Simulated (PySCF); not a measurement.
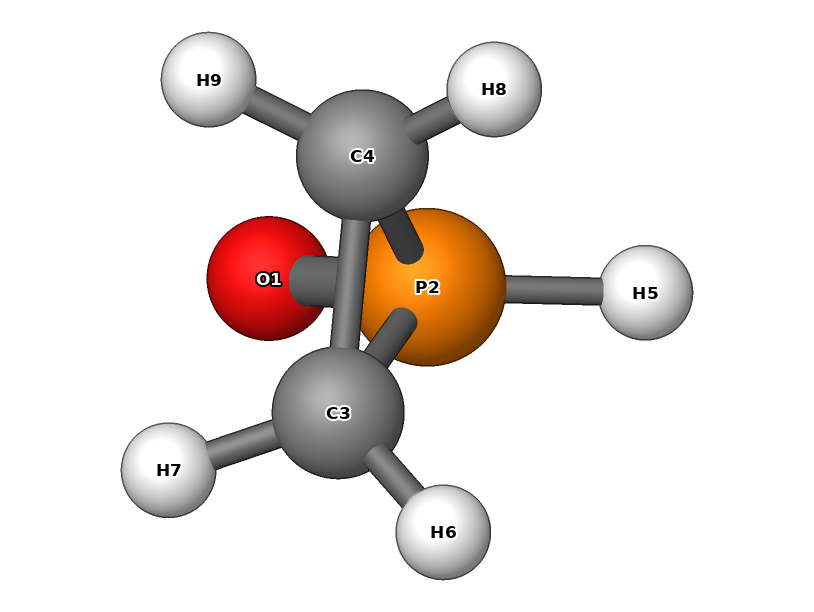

The thickness of each stick grows with its Mayer bond order. Geometry: a distorted geometry made from a computed GFN2-xTB structure, not a minimum. Method: PBE0/pcSseg-1 (PySCF 2.14.0).

Which bond has the highest Mayer bond order?

Answer. O1–P2, 1.82, at a length of 1.458 Å.

List the Mayer bond orders of O1–P2, P2–C3, P2–C4, P2–H5, C3–C4, C3–H6, C3–H7, C4–H8, C4–H9.

```
 bond  Mayer order  length (Å)
O1–P2         1.82       1.458
P2–C3         0.91       1.828
P2–C4         0.91       1.789
P2–H5         0.85       1.401
C3–C4         0.90       1.619
C3–H6         0.93       1.140
C3–H7         0.94       1.140
C4–H8         0.94       1.062
C4–H9         0.94       1.082
```

Cost: the PBE0/pcSseg-1 NMR shielding run behind this (9 atoms in its input) took 24 s of wall time on one thread (processor not recorded).
